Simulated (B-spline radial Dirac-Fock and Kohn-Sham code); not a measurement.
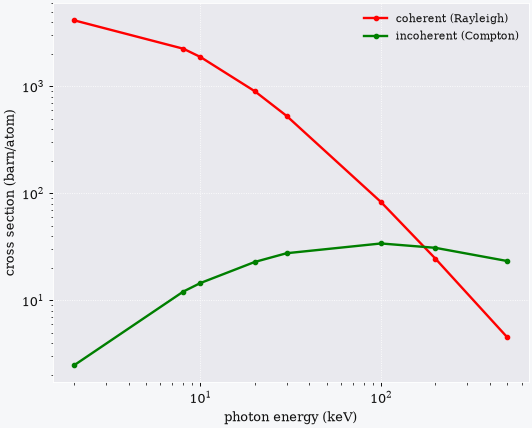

Coherent and incoherent photon scattering cross sections against photon energy, computed at the marked points and joined by straight lines. It refers to radon in charge state +3 (Rn³⁺) in the configuration [Xe] 4f14 5d10 6s2 6p3. Computed with a B-spline radial atomic code: Thomson × f² and Klein–Nishina × S on Dirac–Fock densities, without anomalous dispersion.

Q: Where does Compton scattering overtake Rayleigh scattering?

A: Between 100 keV and 200 keV.

Q: What are the two cross sections at 30.00 keV?

A: Coherent 531 b, incoherent 27.6 b.
